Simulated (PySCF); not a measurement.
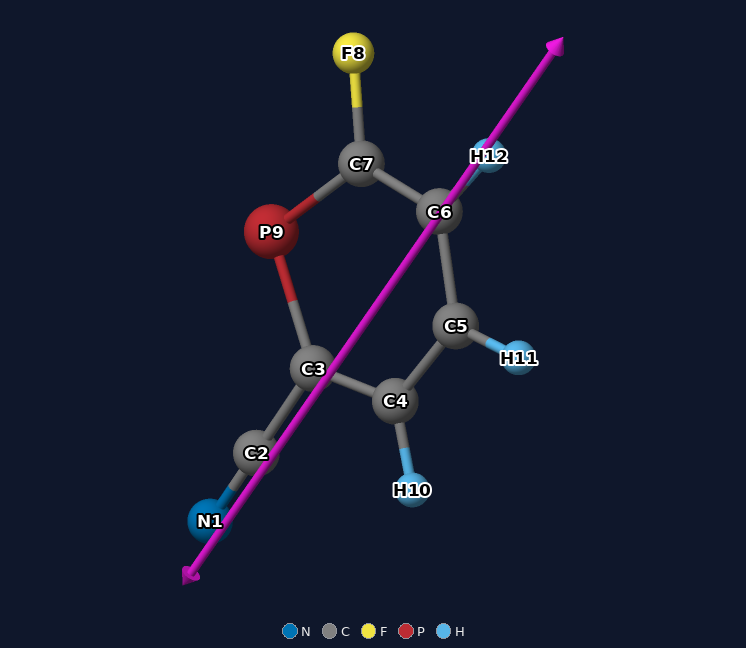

The double arrow shows the direction of the transition dipole to excited singlet state 4 (its length means nothing). Computed geometry: PBE0-D3(BJ)/def2-SVP optimisation. No frequency run is at hand to confirm it as a minimum. Level of theory: TDDFT CAM-B3LYP/def2-SVPD, vertical, IEF-PCM dichloromethane (non-equilibrium linear response), core orbitals frozen in the response (PySCF 2.14.0).

> How is the transition polarised?

In the molecular plane, nearly parallel to the N1–C2 bond.

> Give its energy, strength and character.

5.57 eV (222 nm), oscillator strength 0.55, mainly HOMO → LUMO+1 (weight 0.70); transition dipole 5.10 D.

The TDDFT CAM-B3LYP/def2-SVPD run behind this (12 atoms in its input) needed 41 s on one thread of Arm Neoverse V1, with a peak memory of 1.1 GiB. The host was shared with other jobs.
